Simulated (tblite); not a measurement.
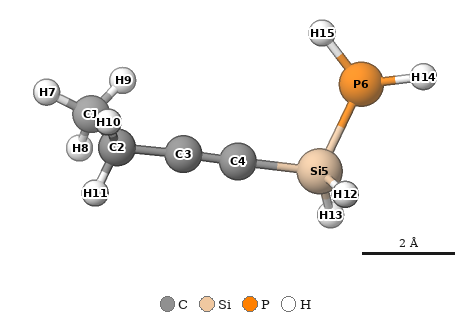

Figure 1. The starting structure (ball-and-stick view, seen at a tilt; atoms are numbered from 1 in the order of the input). Bond lengths as drawn: C–C 1.21 to 1.50 Å, C–H 1.09 to 1.13 Å, C–Si 1.82 Å, H–P 1.44 Å, H–Si 1.46 to 1.49 Å and P–Si 2.17 Å.

**Geometry relaxation, with input and output: C$_{4}$H$_{9}$PSi (charge +1) (part 1 of 3)**

- system: C$_{4}$H$_{9}$PSi, charge +1, multiplicity 2, SMILES CCC#C[SiH2][PH2+]
- method: GFN2-xTB geometry optimisation, gas phase (tblite 0.8.0)

It belongs to a series of runs on one base structure; here: electron removed.

## Input file
```
{"job": {"kind": "relax", "xc": "GFN2-xTB", "basis": "xTB"}, "charge": 1, "multiplicity": 2}
C     -2.706700     0.058700     0.424700
C     -2.018400    -0.586200    -0.742800
C     -0.576000    -0.285800    -0.663500
C      0.609200    -0.025900    -0.639100
Si     2.388900     0.329600    -0.588800
P      3.172600    -0.148500     1.377700
H     -3.679100    -0.486700     0.617400
H     -2.988700     1.104400     0.147300
H     -2.087600     0.090600     1.324200
H     -2.163200    -1.701200    -0.742200
H     -2.445900    -0.144400    -1.666500
H      3.068800    -0.477400    -1.590600
H      2.585900     1.785800    -0.853600
H      4.553200    -0.560500     1.409800
H      2.282400    -0.955800     2.164100
```

The first line tells a small driver script what to run in tblite; the rest is the geometry in Å.

Run as:
```bash
OMP_NUM_THREADS=1 python <driver script> task.json out
```

## What the program printed
```
step      E/eV     max force
  0    -458.45873    2.452
  1    -458.69001    1.405
  2    -458.77416    2.557
  3    -458.84472    1.967
  4    -458.91418    0.986
  5    -459.00660    0.584
  6    -459.02814    0.415
  7    -459.04643    0.274
  8    -459.05300    0.164
  9    -459.05670    0.137
 10    -459.05911    0.126
 11    -459.06171    0.109
 12    -459.06361    0.125
 13    -459.06541    0.115
 14    -459.06759    0.128
 15    -459.07069    0.157
 16    -459.07416    0.149
 17    -459.07733    0.151
 18    -459.08011    0.143
 19    -459.08294    0.187
 20    -459.08610    0.219
 21    -459.08906    0.191
 22    -459.09156    0.136
 23    -459.09406    0.132
 24    -459.09684    0.128
 25    -459.09902    0.098
 26    -459.10015    0.068
 27    -459.10079    0.072
 28    -459.10145    0.071
 29    -459.10253    0.098
 30    -459.10385    0.103
 31    -459.10519    0.101
 32    -459.10658    0.109
 33    -459.10831    0.134
 34    -459.11055    0.123
 35    -459.11285    0.103
 36    -459.11465    0.097
 37    -459.11591    0.096
 38    -459.11657    0.108
 39    -459.11735    0.064
 40    -459.11783    0.061
 41    -459.11825    0.044
 42    -459.11866    0.055
 43    -459.11916    0.050
 44    -459.11959    0.046
 45    -459.11988    0.048
 46    -459.12017    0.050
 47    -459.12054    0.048
 48    -459.12089    0.040
 49    -459.12113    0.040
 50    -459.12129    0.033
 51    -459.12146    0.035
 52    -459.12165    0.035
 53    -459.12181    0.030
 54    -459.12193    0.028
 55    -459.12204    0.027
 56    -459.12219    0.029
 57    -459.12236    0.034
 58    -459.12251    0.031
 59    -459.12264    0.030
 60    -459.12280    0.034
 61    -459.12297    0.035
 62    -459.12312    0.030
 63    -459.12322    0.031
 64    -459.12331    0.030
 65    -459.12343    0.039
 66    -459.12359    0.040
 67    -459.12373    0.027
 68    -459.12381    0.027
 69    -459.12388    0.025
 70    -459.12397    0.024
 71    -459.12415    0.035
 72    -459.12439    0.039
 73    -459.12463    0.040
 74    -459.12486    0.038
 75    -459.12509    0.043
 76    -459.12534    0.048
 77    -459.12554    0.038
 78    -459.12568    0.027
 79    -459.12581    0.031
 80    -459.12603    0.038
 81    -459.12636    0.049
 82    -459.12671    0.047
 83    -459.12695    0.029
 84    -459.12708    0.028
 85    -459.12719    0.030
 86    -459.12737    0.030
 87    -459.12765    0.054
 88    -459.12784    0.051
 89    -459.12823    0.051
 90    -459.12852    0.044
 91    -459.12897    0.035
 92    -459.12915    0.040
 93    -459.12943    0.059
 94    -459.12971    0.068
 95    -459.13017    0.068
 96    -459.13087    0.082
 97    -459.13214    0.102
 98    -459.13325    0.257
 99    -459.13565    0.208
100    -459.13711    0.248
101    -459.12725    0.609
102    -459.13661    0.294
103    -459.13765    0.276
104    -459.14093    0.059
105    -459.14184    0.079
106    -459.14214    0.230
107    -459.14388    0.098
108    -459.14505    0.072
109    -459.14633    0.191
110    -459.14815    0.163
111    -459.14933    0.115
112    -459.14677    0.323
113    -459.15119    0.302
114    -459.15194    0.247
115    -459.15369    0.120
116    -459.15528    0.166
117    -459.15665    0.147
118    -459.15800    0.065
119    -459.15878    0.067
120    -459.15967    0.099
121    -459.16076    0.100
122    -459.16186    0.102
123    -459.16300    0.093
124    -459.16416    0.127
125    -459.16506    0.126
126    -459.16605    0.091
127    -459.16716    0.076
128    -459.16811    0.068
129    -459.16844    0.050
130    -459.16876    0.036
131    -459.16891    0.050
132    -459.16904    0.057
133    -459.16917    0.042
134    -459.16929    0.024
135    -459.16935    0.018
136    -459.16940    0.022
137    -459.16946    0.026
138    -459.16952    0.031
139    -459.16962    0.036
140    -459.16979    0.042
141    -459.17005    0.052
142    -459.17039    0.068
143    -459.17075    0.058
144    -459.17107    0.039
145    -459.17129    0.031
146    -459.17143    0.027
147    -459.17127    0.084
148    -459.17157    0.016
149    -459.17161    0.019
150    -459.17167    0.016
151    -459.17168    0.011
152    -459.17169    0.006
```

## Trajectory as extended XYZ (Å, eV, eV/Å), 32 of the 153 frames kept, from step=0 to step=152
```
15
Properties=species:S:1:pos:R:3:forces:R:3 step=0 energy=-458.45873
C    -2.7067    0.0587    0.4247   -1.7180   0.6300   0.4620
C    -2.0184   -0.5862   -0.7428    1.3140  -0.3680  -0.4650
C    -0.5760   -0.2858   -0.6635   -1.1460  -0.4150  -0.4800
C     0.6092   -0.0259   -0.6391   -0.5600  -0.2790   0.3180
Si    2.3889    0.3296   -0.5888   -0.3390   1.3350  -2.0280
P     3.1726   -0.1485    1.3777    0.6040  -0.3320   1.6710
H    -3.6791   -0.4867    0.6174    1.0730   0.6260   0.0160
H    -2.9887    1.1044    0.1473    0.2450  -0.7100   0.4420
H    -2.0876    0.0906    1.3242   -0.2850  -0.1300  -0.1410
H    -2.1632   -1.7012   -0.7422    0.2320   0.9020  -0.1450
H    -2.4459   -0.1444   -1.6665    0.3790  -0.5150   0.2280
H     3.0688   -0.4774   -1.5906    0.2360  -0.2570  -0.0060
H     2.5859    1.7858   -0.8536    0.0480  -0.4580   0.2790
H     4.5532   -0.5605    1.4098   -1.0560  -0.1870   0.2240
H     2.2824   -0.9558    2.1641    0.9700   0.1580  -0.3750
15
Properties=species:S:1:pos:R:3:forces:R:3 step=5 energy=-459.00660
C    -2.7308    0.0746    0.4240   -0.4240   0.2110   0.3420
C    -2.0061   -0.5738   -0.7342    0.2750  -0.2490  -0.3920
C    -0.6027   -0.3101   -0.7115   -0.5130  -0.0290   0.0610
C     0.5740   -0.0554   -0.6004    0.3560   0.0270   0.0100
Si    2.3218    0.3888   -0.7538    0.3530   0.2670  -0.0240
P     3.1755   -0.0674    1.4407   -0.0990   0.1690  -0.0770
H    -3.6519   -0.4647    0.6371    0.0010   0.0580  -0.0610
H    -2.9874    1.1037    0.1840    0.0120   0.0160   0.0610
H    -2.1287    0.0757    1.3232    0.1040  -0.0370   0.1470
H    -2.1393   -1.6557   -0.7541   -0.0500  -0.1780   0.1210
H    -2.4042   -0.1985   -1.6746   -0.1010   0.0570  -0.2290
H     3.1056   -0.5163   -1.5883    0.0660  -0.0610   0.0270
H     2.6088    1.8195   -0.8271    0.0010  -0.0560  -0.0040
H     4.4581   -0.6327    1.4603   -0.3510  -0.1580   0.1090
H     2.4028   -0.9911    2.1527    0.3690  -0.0380  -0.0910
15
Properties=species:S:1:pos:R:3:forces:R:3 step=10 energy=-459.05911
C    -2.7416    0.0798    0.4324    0.0160  -0.0220  -0.0430
C    -2.0083   -0.5817   -0.7480    0.0250   0.0260   0.0610
C    -0.6046   -0.3034   -0.7065    0.0210   0.0080   0.0100
C     0.5832   -0.0611   -0.6046   -0.0500   0.0150  -0.1000
Si    2.3348    0.4092   -0.7789   -0.0210  -0.0380   0.0580
P     3.1634   -0.0299    1.4422   -0.0410   0.0970   0.0000
H    -3.6642   -0.4577    0.6350   -0.0060   0.0470  -0.0400
H    -2.9876    1.1135    0.1998    0.0350  -0.0360   0.0310
H    -2.1301    0.0669    1.3337   -0.0420  -0.0510  -0.0670
H    -2.1436   -1.6701   -0.7388    0.0020   0.0850   0.0400
H    -2.4092   -0.2067   -1.6986    0.0160  -0.0750   0.1000
H     3.1216   -0.5274   -1.5808    0.0380   0.0180   0.0400
H     2.6175    1.8357   -0.8283    0.0270   0.0440  -0.0480
H     4.3965   -0.6662    1.4800    0.0170  -0.0500  -0.0480
H     2.4678   -1.0043    2.1393   -0.0380  -0.0660   0.0060
15
Properties=species:S:1:pos:R:3:forces:R:3 step=15 energy=-459.07069
C    -2.7466    0.0792    0.4308    0.0630   0.0020   0.0150
C    -2.0017   -0.5809   -0.7334   -0.0980  -0.0200  -0.0030
C    -0.6035   -0.2977   -0.7023    0.0840   0.0260  -0.0360
C     0.5856   -0.0504   -0.6478    0.0110   0.0200   0.0280
Si    2.3425    0.4155   -0.7649    0.0050   0.0200  -0.0680
P     3.1518   -0.0084    1.4602    0.0380  -0.1300   0.0730
H    -3.6797   -0.4422    0.6130   -0.0590  -0.0100  -0.0150
H    -2.9726    1.1166    0.2114    0.0250   0.0880  -0.0010
H    -2.1391    0.0396    1.3283   -0.0350  -0.0120   0.1360
H    -2.1420   -1.6625   -0.7111    0.0480  -0.1420   0.0460
H    -2.4113   -0.2302   -1.6822   -0.0260   0.0370  -0.1140
H     3.1424   -0.5201   -1.5561    0.0360  -0.0020   0.0570
H     2.6281    1.8421   -0.8504    0.0120   0.0060   0.0010
H     4.3732   -0.6828    1.4556   -0.0580   0.0680  -0.0720
H     2.4685   -1.0211    2.1270   -0.0470   0.0490  -0.0480
15
Properties=species:S:1:pos:R:3:forces:R:3 step=20 energy=-459.08610
C    -2.7460    0.0826    0.4376   -0.0580  -0.0030   0.0120
C    -2.0009   -0.5915   -0.7216    0.1240  -0.0160  -0.0170
C    -0.5995   -0.2869   -0.7166   -0.0930  -0.0060   0.0060
C     0.5887   -0.0276   -0.6919    0.0140   0.0100   0.0710
Si    2.3497    0.4343   -0.7708    0.0010   0.0300   0.0200
P     3.1349   -0.0020    1.4947   -0.1060   0.0770  -0.1760
H    -3.7069   -0.4107    0.5747    0.0420   0.0670  -0.0200
H    -2.9319    1.1364    0.2338    0.0910  -0.0810   0.0230
H    -2.1779   -0.0031    1.3626   -0.0530   0.0090  -0.0500
H    -2.1155   -1.6814   -0.6578    0.0270   0.0940  -0.0360
H    -2.4177   -0.2626   -1.6823   -0.0090  -0.0770   0.0940
H     3.1919   -0.5155   -1.4977    0.0140  -0.0210   0.0300
H     2.6501    1.8569   -0.8787   -0.0020  -0.0150   0.0340
H     4.3364   -0.6915    1.3925    0.0390  -0.0330   0.0040
H     2.4401   -1.0407    2.0996   -0.0320  -0.0340   0.0070
15
Properties=species:S:1:pos:R:3:forces:R:3 step=25 energy=-459.09902
C    -2.7450    0.0791    0.4410    0.0540   0.0170  -0.0090
C    -1.9843   -0.6018   -0.7048   -0.0820   0.0050   0.0540
C    -0.5942   -0.2699   -0.7233    0.0680   0.0130   0.0470
C     0.5928   -0.0021   -0.7014   -0.0190   0.0010   0.0240
Si    2.3560    0.4534   -0.7724   -0.0090  -0.0310  -0.0340
P     3.0925   -0.0021    1.4662    0.0320  -0.0850   0.0360
H    -3.7321   -0.3634    0.5290   -0.0340   0.0060  -0.0390
H    -2.8602    1.1420    0.2565    0.0100   0.0690  -0.0400
H    -2.2278   -0.0428    1.3883    0.0490  -0.0710   0.0100
H    -2.0780   -1.6876   -0.6200    0.0330  -0.0720   0.0150
H    -2.4315   -0.3137   -1.6614    0.0140   0.0160  -0.0170
H     3.2368   -0.5156   -1.4310   -0.0490   0.0100  -0.0390
H     2.6691    1.8694   -0.8910   -0.0030   0.0370   0.0010
H     4.2972   -0.6940    1.3360   -0.0700   0.0380   0.0360
H     2.4042   -1.0542    2.0664    0.0070   0.0450  -0.0460
15
Properties=species:S:1:pos:R:3:forces:R:3 step=29 energy=-459.10253
C    -2.7415    0.0827    0.4417   -0.0410  -0.0070   0.0050
C    -1.9855   -0.6054   -0.6987    0.0820  -0.0270  -0.0460
C    -0.5935   -0.2687   -0.7134   -0.0520  -0.0230   0.0110
C     0.5925    0.0005   -0.6918    0.0190   0.0080   0.0100
Si    2.3547    0.4551   -0.7785    0.0020   0.0460   0.0100
P     3.0872   -0.0065    1.4610   -0.0330   0.0860   0.0000
H    -3.7355   -0.3529    0.5177    0.0290   0.0550   0.0010
H    -2.8473    1.1495    0.2527    0.0470  -0.0580   0.0340
H    -2.2249   -0.0584    1.3888   -0.0310   0.0090  -0.0270
H    -2.0676   -1.6954   -0.6153   -0.0090   0.0340   0.0280
H    -2.4289   -0.3177   -1.6585    0.0260  -0.0120   0.0120
H     3.2303   -0.5164   -1.4365   -0.0310  -0.0010  -0.0600
H     2.6689    1.8746   -0.8894   -0.0120  -0.0250  -0.0050
H     4.2876   -0.6921    1.3410    0.0570  -0.0360   0.0190
H     2.3990   -1.0523    2.0572   -0.0530  -0.0480   0.0080
15
Properties=species:S:1:pos:R:3:forces:R:3 step=34 energy=-459.11055
C    -2.7317    0.0804    0.4385    0.0470   0.0110   0.0000
C    -1.9643   -0.6276   -0.6812   -0.0890   0.0310   0.0610
C    -0.5840   -0.2652   -0.6875    0.0990  -0.0210  -0.0700
C     0.5966    0.0260   -0.6749   -0.0030  -0.0050  -0.0100
Si    2.3558    0.4789   -0.7907    0.0320  -0.0590   0.0400
P     3.0499    0.0003    1.4579    0.0390  -0.0970   0.0370
H    -3.7557   -0.2757    0.4621   -0.0380  -0.0430   0.0000
H    -2.7495    1.1532    0.2736    0.0260   0.0570   0.0180
H    -2.2620   -0.1197    1.3965   -0.0370   0.0110   0.0790
H    -2.0283   -1.7129   -0.5619   -0.0470  -0.0350  -0.0270
H    -2.4107   -0.3613   -1.6437    0.0390  -0.0480  -0.0550
H     3.2120   -0.5101   -1.4518   -0.0370   0.0390  -0.0460
H     2.6741    1.8925   -0.9015    0.0160   0.0580  -0.0190
H     4.2535   -0.6956    1.3343   -0.0770   0.0350   0.0400
H     2.3399   -1.0664    2.0084    0.0310   0.0660  -0.0470
15
Properties=species:S:1:pos:R:3:forces:R:3 step=39 energy=-459.11735
C    -2.7231    0.0831    0.4392   -0.0030   0.0170   0.0100
C    -1.9557   -0.6387   -0.6706    0.0470  -0.0240  -0.0160
C    -0.5709   -0.2799   -0.6815   -0.0320  -0.0310   0.0240
C     0.6034    0.0342   -0.6570    0.0140  -0.0180  -0.0230
Si    2.3628    0.4878   -0.7872   -0.0140   0.0370  -0.0070
P     3.0380    0.0008    1.4634   -0.0120   0.0470  -0.0410
H    -3.7619   -0.2388    0.4379    0.0550   0.0190  -0.0250
H    -2.6914    1.1596    0.2903   -0.0230   0.0000   0.0100
H    -2.2868   -0.1438    1.4092   -0.0260   0.0030   0.0050
H    -2.0274   -1.7243   -0.5438   -0.0250   0.0070  -0.0100
H    -2.3817   -0.3905   -1.6493   -0.0220  -0.0060   0.0350
H     3.1719   -0.4975   -1.5062    0.0230   0.0240  -0.0030
H     2.6733    1.9070   -0.9074    0.0140  -0.0330   0.0200
H     4.2350   -0.6974    1.3646    0.0330  -0.0230   0.0130
H     2.3102   -1.0649    1.9764   -0.0290  -0.0170   0.0080
15
Properties=species:S:1:pos:R:3:forces:R:3 step=44 energy=-459.11959
C    -2.7142    0.0871    0.4413   -0.0130  -0.0180  -0.0040
C    -1.9455   -0.6507   -0.6587   -0.0290   0.0020   0.0200
C    -0.5631   -0.2912   -0.6735    0.0090  -0.0130  -0.0110
C     0.6077    0.0368   -0.6627   -0.0100  -0.0240  -0.0090
Si    2.3637    0.5007   -0.7919    0.0060  -0.0160  -0.0180
P     3.0227    0.0031    1.4561    0.0080  -0.0230   0.0020
H    -3.7587   -0.2042    0.4047   -0.0450  -0.0050  -0.0060
H    -2.6529    1.1641    0.3074    0.0180  -0.0030  -0.0070
H    -2.3188   -0.1649    1.4222    0.0190   0.0110  -0.0070
H    -2.0253   -1.7343   -0.5243   -0.0010  -0.0080   0.0260
H    -2.3778   -0.4162   -1.6376    0.0070   0.0310   0.0070
H     3.1730   -0.4805   -1.5149    0.0310   0.0100  -0.0120
H     2.6846    1.9145   -0.9084    0.0080   0.0320   0.0150
H     4.2189   -0.7024    1.3678   -0.0070   0.0010   0.0100
H     2.2812   -1.0652    1.9506   -0.0020   0.0230  -0.0060
15
Properties=species:S:1:pos:R:3:forces:R:3 step=49 energy=-459.12113
C    -2.7160    0.0873    0.4428    0.0110   0.0040  -0.0030
C    -1.9458   -0.6575   -0.6503    0.0160   0.0040  -0.0100
C    -0.5602   -0.3059   -0.6719    0.0030   0.0180   0.0130
C     0.6104    0.0241   -0.6719    0.0200  -0.0060  -0.0090
Si    2.3643    0.5049   -0.8017   -0.0010  -0.0010  -0.0080
P     3.0206    0.0021    1.4491    0.0010   0.0060  -0.0070
H    -3.7642   -0.1920    0.3908   -0.0020   0.0080   0.0320
H    -2.6373    1.1633    0.3121   -0.0030   0.0110  -0.0220
H    -2.3288   -0.1667    1.4261   -0.0140  -0.0180   0.0130
H    -2.0327   -1.7401   -0.5110   -0.0050   0.0060  -0.0030
H    -2.3748   -0.4152   -1.6287    0.0030  -0.0150  -0.0110
H     3.1863   -0.4643   -1.5284    0.0100   0.0200  -0.0040
H     2.6916    1.9221   -0.8988   -0.0290  -0.0260   0.0080
H     4.2146   -0.7080    1.3797   -0.0010  -0.0090   0.0020
H     2.2675   -1.0575    1.9403   -0.0100  -0.0010   0.0070
15
Properties=species:S:1:pos:R:3:forces:R:3 step=54 energy=-459.12193
C    -2.7159    0.0886    0.4432   -0.0100   0.0070   0.0080
C    -1.9460   -0.6570   -0.6500   -0.0060   0.0000   0.0030
C    -0.5586   -0.3099   -0.6686   -0.0140  -0.0050  -0.0050
C     0.6145    0.0111   -0.6768   -0.0100  -0.0030   0.0030
Si    2.3648    0.5012   -0.8074    0.0070  -0.0040   0.0140
P     3.0248    0.0008    1.4444   -0.0060   0.0000   0.0000
H    -3.7648   -0.1920    0.4003    0.0150   0.0060  -0.0090
H    -2.6405    1.1644    0.3043    0.0020  -0.0080   0.0150
H    -2.3294   -0.1646    1.4276    0.0090   0.0160  -0.0120
H    -2.0412   -1.7390   -0.5125    0.0180   0.0020  -0.0030
H    -2.3713   -0.4121   -1.6298    0.0040  -0.0090   0.0010
H     3.1944   -0.4517   -1.5433    0.0220  -0.0060  -0.0130
H     2.6829    1.9196   -0.8887   -0.0230   0.0150  -0.0030
H     4.2176   -0.7127    1.3923   -0.0030  -0.0110  -0.0060
H     2.2643   -1.0501    1.9431   -0.0050   0.0000   0.0070
15
Properties=species:S:1:pos:R:3:forces:R:3 step=59 energy=-459.12264
C    -2.7144    0.0914    0.4446    0.0230  -0.0040  -0.0150
C    -1.9430   -0.6611   -0.6431    0.0080  -0.0030  -0.0010
C    -0.5565   -0.3110   -0.6658    0.0230  -0.0050  -0.0110
C     0.6177    0.0063   -0.6834    0.0100  -0.0010   0.0050
Si    2.3687    0.5017   -0.8111   -0.0100  -0.0020  -0.0140
P     3.0156   -0.0011    1.4406    0.0040  -0.0110   0.0060
H    -3.7668   -0.1697    0.3899   -0.0090  -0.0110  -0.0130
H    -2.6178    1.1655    0.3125   -0.0040   0.0230   0.0050
H    -2.3421   -0.1720    1.4313    0.0150   0.0060   0.0070
H    -2.0308   -1.7425   -0.4984   -0.0030  -0.0100   0.0110
H    -2.3671   -0.4293   -1.6265   -0.0090   0.0090   0.0050
H     3.2160   -0.4370   -1.5500   -0.0190   0.0200   0.0130
H     2.6672    1.9259   -0.8865   -0.0190  -0.0080  -0.0030
H     4.2038   -0.7234    1.3886   -0.0150  -0.0080  -0.0010
H     2.2451   -1.0471    1.9353    0.0030   0.0050   0.0050
15
Properties=species:S:1:pos:R:3:forces:R:3 step=64 energy=-459.12331
C    -2.7103    0.0953    0.4438   -0.0030   0.0040   0.0080
C    -1.9410   -0.6618   -0.6423    0.0040   0.0000  -0.0070
C    -0.5532   -0.3181   -0.6683   -0.0140  -0.0080  -0.0010
C     0.6223   -0.0074   -0.6869    0.0060  -0.0050   0.0060
Si    2.3686    0.4980   -0.8154    0.0030   0.0240   0.0130
P     3.0174   -0.0049    1.4390   -0.0030   0.0080  -0.0080
H    -3.7629   -0.1692    0.3896    0.0200  -0.0040   0.0060
H    -2.6197    1.1710    0.3126    0.0130  -0.0160  -0.0220
H    -2.3345   -0.1636    1.4306   -0.0020  -0.0010   0.0010
H    -2.0316   -1.7433   -0.4944   -0.0110   0.0140   0.0060
H    -2.3665   -0.4293   -1.6248   -0.0040  -0.0020  -0.0010
H     3.2287   -0.4193   -1.5615    0.0000  -0.0110   0.0000
H     2.6407    1.9268   -0.8809   -0.0020   0.0170  -0.0040
H     4.1984   -0.7376    1.3942    0.0030  -0.0150  -0.0070
H     2.2394   -1.0398    1.9428   -0.0100  -0.0050   0.0090
```

Timing: the GFN2-xTB geometry optimisation behind this (15 atoms in its input) took 1.1 s of wall time on one thread of Arm Neoverse V1, with a peak memory of 0.18 GiB. The host was shared with other jobs.
